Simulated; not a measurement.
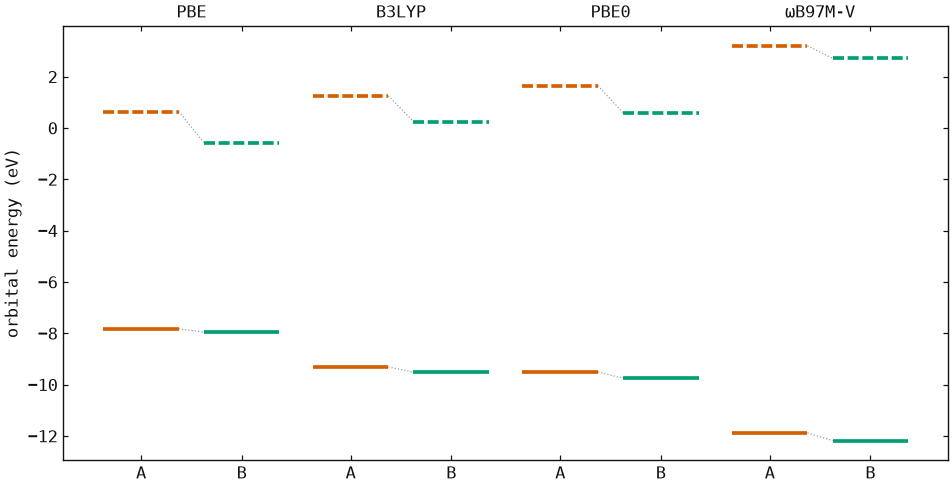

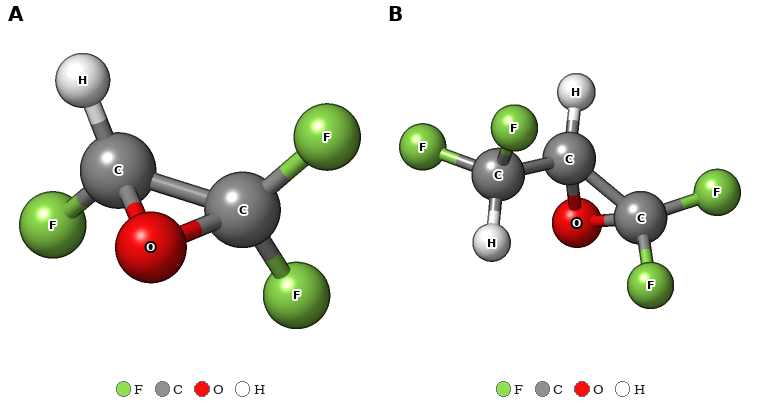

One change: A, C₂HF₃O (SMILES F[C@H]1OC1(F)F), becomes B, C₃H₂F₄O (SMILES FC(F)[C@@H]1OC1(F)F). F on C is replaced by CHF₂ (bound through C). HOMO (solid) and LUMO (dashed) computed in def2-TZVPP at PBE0-D4/def2-TZVP geometries, both minima by their frequencies, gas phase. Empty levels above zero depend strongly on the basis.

Question: What does the change do to HOMO and LUMO?

Answer: PBE: the HOMO falls by 0.13 eV, the LUMO falls by 1.21 eV, and the separation goes from 8.47 to 7.38 eV. B3LYP: the HOMO falls by 0.21 eV, the LUMO falls by 1.00 eV, and the separation goes from 10.56 to 9.77 eV. PBE0: the HOMO falls by 0.24 eV, the LUMO falls by 1.06 eV, and the separation goes from 11.16 to 10.34 eV. ωB97M-V: the HOMO falls by 0.30 eV, the LUMO falls by 0.49 eV, and the separation goes from 15.09 to 14.89 eV.

Question: Do the functionals agree on the effect?

Answer: They agree on the direction for both levels; the HOMO shift lies between −0.30 and −0.13 eV and the LUMO shift between −1.21 and −0.49 eV, while the separations themselves differ by up to 7.5 eV between functionals.

Note: one conformer of each flexible molecule.
